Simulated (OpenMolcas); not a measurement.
## CH3Cl3Si: single-point calculation

CH3Cl3Si, SMILES C[Si](Cl)(Cl)Cl, computed with HF/ANO-R0, RHF, sfX2C (OpenMolcas 26.06).

The geometry comes from this level: PBE0-D4/def2-TZVP.

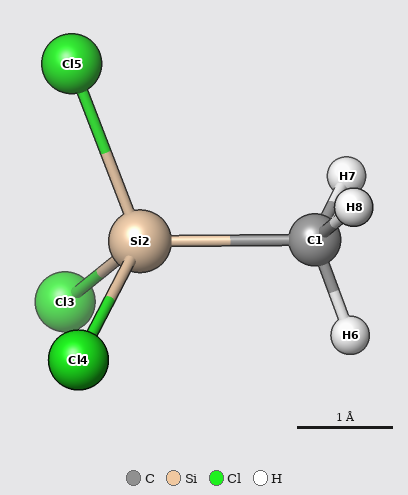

Figure 1. The structure (ball-and-stick view, seen at a tilt; atoms are numbered from 1 in the order of the input). Bond lengths as drawn: Cl–Si 2.04 Å, C–H 1.09 Å and C–Si 1.84 Å.

Input:
```
* CH3Cl3Si Hartree-Fock
>>> EXPORT MOLCAS_PRINT=2

&gateway
  coord = geom.xyz
  basis = ANO-R0
  group = NoSym

&seward

&scf
  prorbitals = 0
```

File geom.xyz:
```
8

C     -0.728900    -0.279600     0.686100
Si     0.568900     0.197900    -0.528700
Cl     2.360400    -0.640000    -0.033600
Cl     0.065900    -0.429500    -2.402200
Cl     0.801200     2.223000    -0.573800
H     -0.844500    -1.365200     0.700800
H     -0.448300     0.061100     1.684800
H     -1.682600     0.175200     0.410800
```

Run as:
```bash
export MOLCAS_MEM=1860
pymolcas step1.input > step1.log
```

The program's output:
```
--- Start Module: gateway ---

                                              &GATEWAY

                       available to each process: 1.9 GB of memory, 1 thread

++    Symmetry information:
      ---------------------

                    Character Table for C1

                             E
                    a        1  x, y, xy, Rz, z, xz, Ry, yz, Rx, I
--

++    Basis set information:
      ----------------------

      Basis set label: C.ANO-R...2S1P.

      Electronic valence basis set:
      ------------------
      Associated Effective Charge   6.000000 au
      Associated Actual Charge      6.000000 au
      Nuclear Model: Finite nucleus - Gaussian distribution
        Gaussian exponent, Xi/bohr**(-2):  6.80775E+08

      Shell  nPrim  nBasis  Cartesian Spherical Contaminant
         s      12       2        X
         p       7       1        X

      Basis set label: SI.ANO-R...3S2P.

      Electronic valence basis set:
      ------------------
      Associated Effective Charge  14.000000 au
      Associated Actual Charge     14.000000 au
      Nuclear Model: Finite nucleus - Gaussian distribution
        Gaussian exponent, Xi/bohr**(-2):  4.34677E+08

      Shell  nPrim  nBasis  Cartesian Spherical Contaminant
         s      16       3        X
         p      11       2        X

      Basis set label: CL.ANO-R...3S2P.

      Electronic valence basis set:
      ------------------
      Associated Effective Charge  17.000000 au
      Associated Actual Charge     17.000000 au
      Nuclear Model: Finite nucleus - Gaussian distribution
        Gaussian exponent, Xi/bohr**(-2):  3.84638E+08

      Shell  nPrim  nBasis  Cartesian Spherical Contaminant
         s      17       3        X
         p      11       2        X

      Basis set label: H.ANO-R...1S.

      Electronic valence basis set:
      ------------------
      Associated Effective Charge   1.000000 au
      Associated Actual Charge      1.000000 au
      Nuclear Model: Finite nucleus - Gaussian distribution
        Gaussian exponent, Xi/bohr**(-2):  2.12482E+09

      Shell  nPrim  nBasis  Cartesian Spherical Contaminant
         s       7       1        X
--

++    Molecular structure info:
      -------------------------

                    ************************************************
                    **** Cartesian Coordinates / bohr, angstrom ****
                    ************************************************

     Center  Label                x              y              z                     x              y              z
        1      C1              -1.377421      -0.528367       1.296541             -0.728900      -0.279600       0.686100
        2      SI2              1.075065       0.373977      -0.999098              0.568900       0.197900      -0.528700
        3      CL3              4.460510      -1.209425      -0.063495              2.360400      -0.640000      -0.033600
        4      CL4              0.124533      -0.811637      -4.539500              0.065900      -0.429500      -2.402200
        5      CL5              1.514049       4.200861      -1.084325              0.801200       2.223000      -0.573800
        6      H6              -1.595874      -2.579854       1.324320             -0.844500      -1.365200       0.700800
        7      H7              -0.847164       0.115462       3.183811             -0.448300       0.061100       1.684800
        8      H8              -3.179653       0.331080       0.776299             -1.682600       0.175200       0.410800

                    ***************************************
                    *    InterNuclear Distances / bohr    *
                    ***************************************

               1 C1            2 SI2           3 CL3           4 CL4           5 CL5           6 H6
    1 C1       0.000000
    2 SI2      3.478344        0.000000
    3 CL3      6.032825        3.852758        0.000000
    4 CL4      6.032867        3.852744        6.244482        0.000000
    5 CL5      6.032804        3.852923        6.244591        6.244528        0.000000
    6 H6       2.063272        4.610564        6.362695        6.361665        7.839087        0.000000
    7 H7       2.063365        4.610696        6.361739        7.839212        6.362609        3.359018
    8 H8       2.063332        4.610478        7.839037        6.362482        6.361444        3.358902

               7 H7            8 H8
    7 H7       0.000000
    8 H8       3.359033        0.000000

                    *******************************************
                    *    InterNuclear Distances / angstrom    *
                    *******************************************

               1 C1            2 SI2           3 CL3           4 CL4           5 CL5           6 H6
    1 C1       0.000000
    2 SI2      1.840660        0.000000
    3 CL3      3.192433        2.038792        0.000000
    4 CL4      3.192456        2.038784        3.304437        0.000000
    5 CL5      3.192422        2.038879        3.304495        3.304462        0.000000
    6 H6       1.091836        2.439806        3.366993        3.366448        4.148266        0.000000
    7 H7       1.091886        2.439875        3.366487        4.148332        3.366948        1.777516
    8 H8       1.091868        2.439760        4.148240        3.366880        3.366331        1.777454

               7 H7            8 H8
    7 H7       0.000000
    8 H8       1.777524        0.000000

                    **************************************
                    *    Valence Bond Angles / degree    *
                    **************************************
                          Atom centers                 Phi
                      6 H6       1 C1       7 H7       108.97
                      6 H6       1 C1       8 H8       108.97
                      7 H7       1 C1       8 H8       108.97
--

            Nuclear Potential Energy            440.29733354 au

--- Stop Module: gateway /rc=_RC_ALL_IS_WELL_ ---

--- Start Module: seward ---

                                              &SEWARD

                       available to each process: 1.9 GB of memory, 1 thread

               SEWARD will generate:
                  Multipole Moment integrals up to order  2
                  Kinetic Energy integrals
                  Nuclear Attraction integrals (finite nuclei - Gaussian type)
                  One-Electron Hamiltonian integrals
                  Velocity integrals
                  Relativistic X2C integrals
                  Orbital angular momentum around (  1.4953   0.5287  -1.3924 )
                  Velocity quadrupole around (  1.4953   0.5287  -1.3924 )
                  Atomic mean-field integrals
                  Two-Electron Repulsion integrals

                   Integrals are discarded if absolute value <: 1.00E-14
                   Integral cutoff threshold is set to       <: 1.00E-16

            Nuclear Potential Energy            440.29733354 au

      Basis set specifications :
      Symmetry species         a
      Basis functions           44

--- Stop Module: seward /rc=_RC_ALL_IS_WELL_ ---
--- Module seward spent 2 seconds ---

--- Start Module: scf ---

                                                &SCF

                       available to each process: 1.9 GB of memory, 1 thread

++    Input section:
      --------------

      Header of the integral files:

      Cartesian coordinates in angstrom:
      -----------------------------------------------------
      No.  Label        X            Y            Z
      -----------------------------------------------------
       1   C1        -0.72890000  -0.27960000   0.68610000
       2   SI2        0.56890000   0.19790000  -0.52870000
       3   CL3        2.36040000  -0.64000000  -0.03360000
       4   CL4        0.06590000  -0.42950000  -2.40220000
       5   CL5        0.80120000   2.22300000  -0.57380000
       6   H6        -0.84450000  -1.36520000   0.70080000
       7   H7        -0.44830000   0.06110000   1.68480000
       8   H8        -1.68260000   0.17520000   0.41080000
      -----------------------------------------------------
      Nuclear repulsion energy =  440.29733354
--

++    Orbital specifications:
      -----------------------

      Symmetry species               1
                                     a
      Frozen orbitals                0
      Occupied orbitals             37
      Secondary orbitals             7
      Deleted orbitals               0
      Total number of orbitals      44
      Number of basis functions     44
--

      Molecular charge                           0.000

++    Optimization specifications:
      ----------------------------

      SCF Algorithm: Conventional
      Minimized density differences are used
      Number of density matrices in core                 5
      Maximum number of NDDO SCF iterations            400
      Maximum number of HF SCF iterations              400
      Threshold for SCF energy change             1.00E-09
      Threshold for density matrix                1.00E-04
      Threshold for Fock matrix                   1.50E-04
      Threshold for linear dependence             1.00E-09
      Threshold at which DIIS is turned on        1.50E-01
      Maximum depth in the DIIS procedure                5
      Maximum depth in the BFGS Hessian update          30
      Threshold at which QNR/C2DIIS is turned on  7.50E-02
      Threshold for Norm(delta) (QNR/C2DIIS)      1.00E-03
      All orbitals punched on: SCFORB
--

      Input vectors read from INPORB
      Orbital file label: *Guess orbitals

++ Convergence information
                                   SCF        iterations: Energy and convergence statistics

Iter     Tot. SCF        One-elec.       Two-elec.     Energy      Max Dij or  Max Fij      DNorm      TNorm      AccCon     Time
         Energy          Energy          Energy        Change      Delta Norm                                                in Sec.

 The total and one-electron energies are shifted by a value of      1000. a.u.

   1  -711.313465405 -2245.039248246  1093.428449301   0.00E+00    3.04E-01*   1.22E-01*    1.20E+01   2.00E+02   None         0.
   2  -711.572678801 -2245.578970877  1093.708958536  -2.59E-01*   7.39E-02*   4.72E-02*    2.12E+00   2.00E+02   EDIIS        0.
   3  -711.587440080 -2245.379049705  1093.494276084  -1.48E-02*   1.17E-02*   2.14E-02*    4.00E-01   2.00E+02   c2DIIS       0.
   4  -711.588885070 -2245.469761774  1093.583543164  -1.44E-03*   6.97E-03*   3.03E-03*    9.33E-02   2.00E+02   QNRc2DIIS    0.
   5  -711.588935853 -2245.408610632  1093.522341238  -5.08E-05*   2.21E-03*   1.31E-03*    2.46E-02   2.00E+02   QNRc2DIIS    0.
   6  -711.588950600 -2245.427394087  1093.541109946  -1.47E-05*   7.65E-04    1.69E-04*    3.81E-03   2.00E+02   QNRc2DIIS    0.
   7  -711.588951163 -2245.427937515  1093.541652812  -5.62E-07*   8.59E-05    2.00E-05     8.43E-04   2.00E+02   QNRc2DIIS    0.
   8  -711.588951172 -2245.427552899  1093.541268186  -9.16E-09*   3.23E-05    6.78E-06     1.09E-04   2.00E+02   QNRc2DIIS    0.
   9  -711.588951173 -2245.427403964  1093.541119251  -1.01E-09*   3.04E-06    8.08E-07     4.17E-05   2.00E+02   QNRc2DIIS    0.
  10  -711.588951173 -2245.427397442  1093.541112728  -1.36E-11    1.16E-06    2.59E-07     2.74E-04   2.00E+02   QNRc2DIIS    0.

       Convergence after  10 Iterations
--

 *****************************************************************************************************************************
 *                                             SCF/KS-DFT Program, Final results                                             *
 *                                                       Final Results                                                       *
 *****************************************************************************************************************************

::    Total SCF energy                              -1711.5889511728
      One-electron energy                           -3245.4273974417
      Two-electron energy                            1093.5411127282
      Nuclear repulsion energy                        440.2973335407
      Kinetic energy (interpolated)                  1745.3834987986
      Virial theorem                                    0.9806377523
      Total spin, S(S+1)                                0.0000000000
      Total spin, S                                     0.0000000000
      Max non-diagonal density matrix element           0.0000010727
      Max non-diagonal Fock matrix element              0.0000001311

      No orbitals printed

++    Molecular charges:
      ------------------

      Mulliken charges per centre
      ---------------------------

                C1      SI2     CL3     CL4     CL5     H6      H7      H8
      Total    7.0979 13.1462 17.2034 17.2034 17.2034  0.7152  0.7152  0.7152

      N-E     -1.0979  0.8538 -0.2034 -0.2034 -0.2034  0.2848  0.2848  0.2848

      Total electronic charge=   74.000000

      Total            charge=   -0.000000
--

++    Static properties:
      ------------------

      LoProp Charges per center

                   C1       SI2      CL3      CL4      CL5      H6       H7       H8
      Nuclear      6.0000  14.0000  17.0000  17.0000  17.0000   1.0000   1.0000   1.0000
      Electronic  -6.9362 -13.3362 -17.1497 -17.1497 -17.1497  -0.7595  -0.7595  -0.7595

      Total       -0.9362   0.6638  -0.1497  -0.1497  -0.1497   0.2405   0.2405   0.2405
--

++    Natural Bond Order analysis
      ---------------------------
      Based on LoProp computed density
      -------------------------------------------------------------------------------------
      Atom A       Atom B       Bond Order
      -------------------------------------------------------------------------------------
      NBO located      0.997 non-bonded electrons on atom C1
      NBO located      0.907 non-bonded electrons on atom C1
      NBO located      0.997 non-bonded electrons on atom SI2
      NBO located      1.000 non-bonded electrons on atom SI2
      NBO located      0.999 non-bonded electrons on atom SI2
      NBO located      0.999 non-bonded electrons on atom SI2
      NBO located      0.999 non-bonded electrons on atom SI2
      NBO located      0.998 non-bonded electrons on atom CL3
      NBO located      1.000 non-bonded electrons on atom CL3
      NBO located      1.000 non-bonded electrons on atom CL3
      NBO located      1.000 non-bonded electrons on atom CL3
      NBO located      1.000 non-bonded electrons on atom CL3
      NBO located      1.000 non-bonded electrons on atom CL3
      NBO located      1.009 non-bonded electrons on atom CL4
      NBO located      0.998 non-bonded electrons on atom CL4
      NBO located      1.000 non-bonded electrons on atom CL4
      NBO located      1.000 non-bonded electrons on atom CL4
      NBO located      1.000 non-bonded electrons on atom CL4
      NBO located      1.000 non-bonded electrons on atom CL4
      NBO located      1.000 non-bonded electrons on atom CL4
      NBO located      0.974 non-bonded electrons on atom CL5
      NBO located      0.984 non-bonded electrons on atom CL5
      NBO located      0.998 non-bonded electrons on atom CL5
      NBO located      1.000 non-bonded electrons on atom CL5
      NBO located      1.000 non-bonded electrons on atom CL5
      NBO located      1.000 non-bonded electrons on atom CL5
      NBO located      1.000 non-bonded electrons on atom CL5
      The remaining   11.534 electrons are to be considered as diffuse
--

++    Molecular properties:
      ---------------------

      Charge (e):
                      =   -0.0000
      Dipole Moment (debye):
      Origin of the operator (angstrom)=    0.7913    0.2798   -0.7368
                   X= -1.0375E+00               Y= -3.8218E-01               Z=  9.7092E-01           Total=  1.4714E+00
      Quadrupole Moment (debye*angstrom):
      Origin of the operator (angstrom)=    0.7913    0.2798   -0.7368
                  XX= -6.2850E+01              XY=  5.0412E-01              XZ= -1.2814E+00              YY= -6.4034E+01
                  YZ= -4.7156E-01              ZZ= -6.3020E+01
      In traceless form (debye*angstrom)
                  XX=  6.7678E-01              XY=  7.5618E-01              XZ= -1.9221E+00              YY= -1.0992E+00
                  YZ= -7.0734E-01              ZZ=  4.2246E-01
--

--- Stop Module: scf /rc=_RC_ALL_IS_WELL_ ---

.##################.
.# Happy landing! #.
.##################.

    Timing: Wall=3.74 User=3.17 System=0.56
```

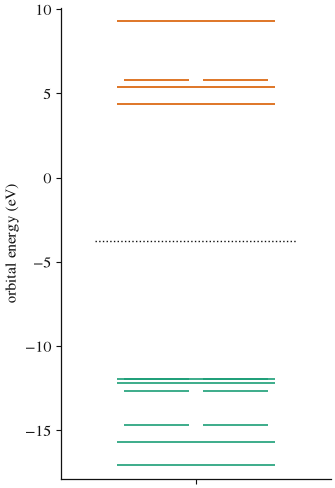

Figure 2. Orbital energies near the frontier; the dotted line parts filled from empty levels, and levels within 0.02 eV of each other stand side by side. Highest filled −11.95 eV, lowest empty 4.38 eV, 16.33 eV apart.

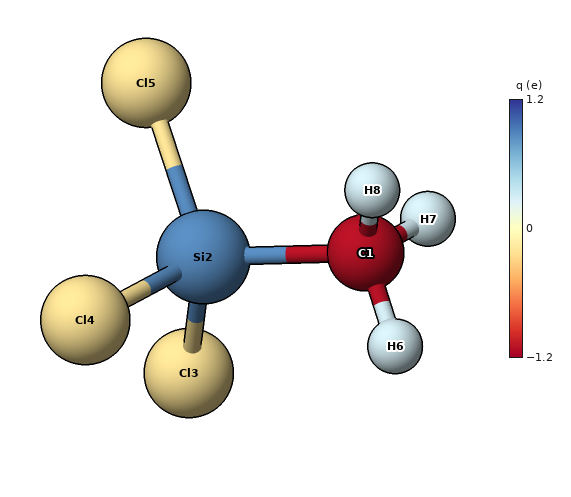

Figure 3. Mulliken charges, as the colour of each atom (ball-and-stick view, seen at a tilt; atoms are numbered from 1 in the order of the input). By element: C −1.10, Si +0.85, Cl −0.20 and H +0.28 e.

Results in brief:

```tsv
quantity	value
outcome	converged
total energy	−1711.588951 hartree
basis functions	44
HOMO	−11.95 eV
LUMO	4.38 eV
dipole moment	1.47 debye
hardware	1 thread of Intel Xeon @ 2.90GHz (Ice Lake), 16 GiB of memory available, shared host
wall time	4.2 s
peak memory	0.39 GiB
```
